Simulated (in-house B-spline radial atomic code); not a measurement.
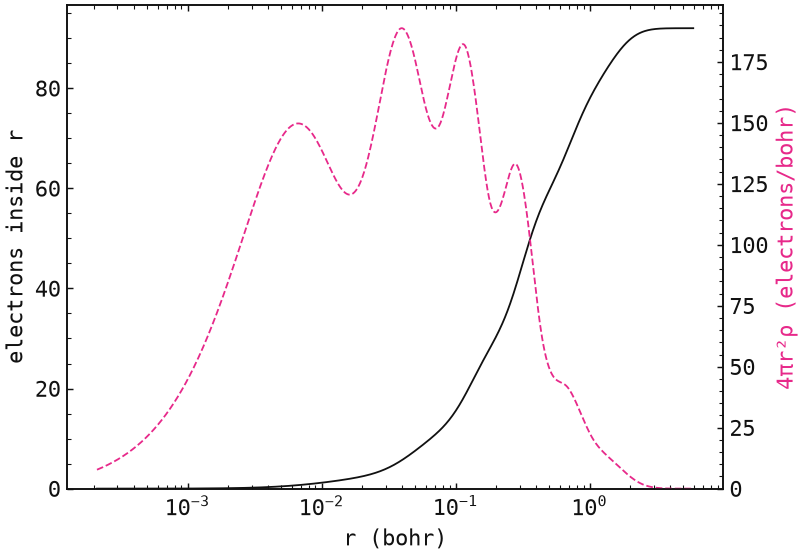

Am³⁺ (Z = 95, 92 electrons) in the configuration [Rn] 5f6 (high spin). All numbers are computed, not measured: scalar-relativistic (spin-free one-electron X2C) RPBE, spin-polarised, spherical fractional occupations, Fermi nucleus, basis-set limit (an in-house B-spline radial code). Radial functions and radii carry no picture-change correction.

```
Z = 95
electrons = 92.0
configuration = [Rn] 5f6
hamiltonian = x2c
method = rpbe,pbe
spin_polarised = True
nucleus = fermi
rms_radius = 5.9048
mass_number = 243
atomic_mass = 243.061379889
speed_of_light = 137.035999084
```

The plot shows the number of electrons inside radius r (solid) and the radial density 4πr²ρ (dashed).

What does the plot show?

The count levels off at 92 electrons. Half of them lie within 0.325 bohr, 90 % within 1.27 bohr and 99 % within 2.38 bohr. The radial density has minima at 0.016, 0.071 and 0.20 bohr, where the count stands at 2.0, 10.9 and 30.2; these part the shells that the density resolves.

Timing: the calculation behind this took 0.32 s of wall time on one thread (processor not recorded).
